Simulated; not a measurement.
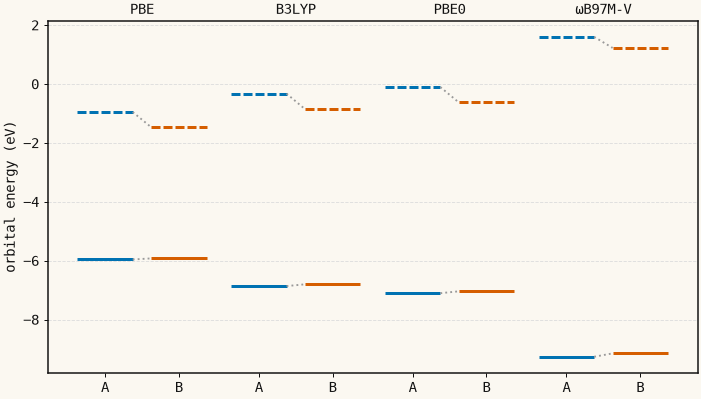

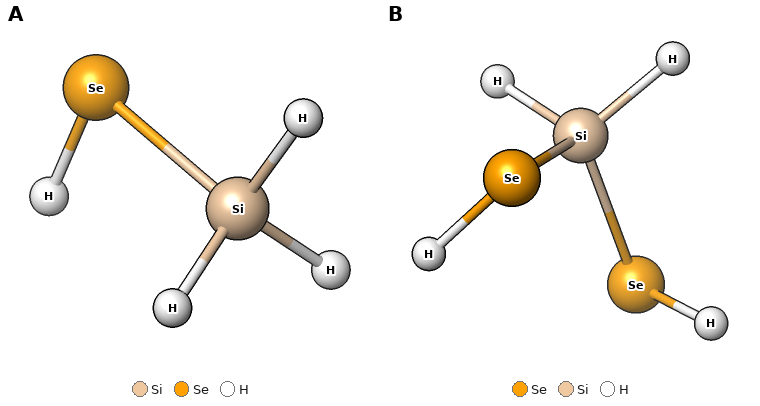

One change: A, SiH₄Se (SMILES [SiH3][SeH]), becomes B, SiH₄Se₂ (SMILES [SeH][SiH2][SeH]). H on Si is replaced by SeH. HOMO (solid) and LUMO (dashed) computed in def2-TZVPP at PBE0-D4/def2-TZVP geometries, both minima by their frequencies, gas phase. Empty levels above zero depend strongly on the basis.

What does the change do to HOMO and LUMO?

PBE: the HOMO rises by 0.04 eV, the LUMO falls by 0.51 eV, and the separation goes from 5.01 to 4.46 eV. B3LYP: the HOMO rises by 0.06 eV, the LUMO falls by 0.53 eV, and the separation goes from 6.54 to 5.95 eV. PBE0: the HOMO rises by 0.06 eV, the LUMO falls by 0.52 eV, and the separation goes from 7.00 to 6.42 eV. ωB97M-V: the HOMO rises by 0.11 eV, the LUMO falls by 0.38 eV, and the separation goes from 10.86 to 10.37 eV.

Do the functionals agree on the effect?

They agree on the direction for both levels; the HOMO shift lies between 0.04 and 0.11 eV and the LUMO shift between −0.53 and −0.38 eV, while the separations themselves differ by up to 5.9 eV between functionals.
